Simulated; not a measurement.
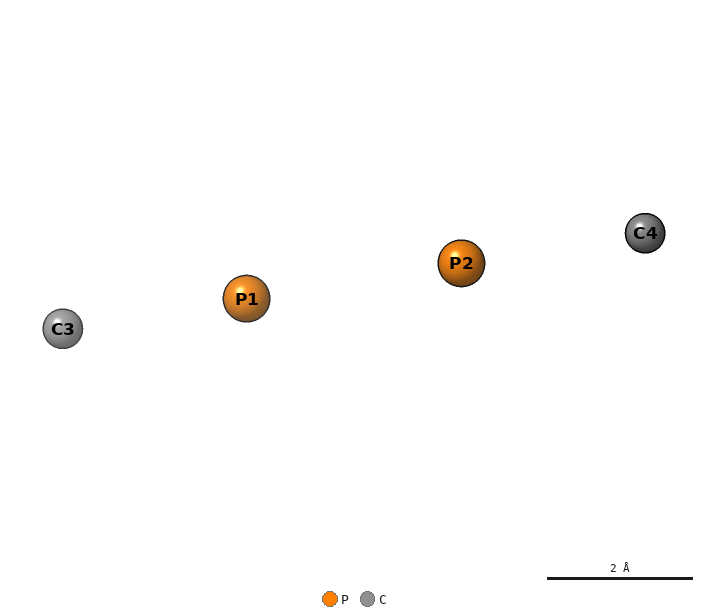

Source: calculation with the program.

Orthographic view. Distant atoms are faded towards the background colour. The species is neutral and a spin triplet. Geometry: a fixed input geometry, not necessarily a minimum.

Give the distance matrix in Å.

| atom | P1 | P2 | C3 | C4 |
| --- | --- | --- | --- | --- |
| P1 | 0.00 |  |  |  |
| P2 | 3.10 | 0.00 |  |  |
| C3 | 2.65 | 5.75 | 0.00 |  |
| C4 | 5.75 | 2.65 | 8.40 | 0.00 |

The spin state was imposed, and no run here compares it with a lower spin, which may lie lower.
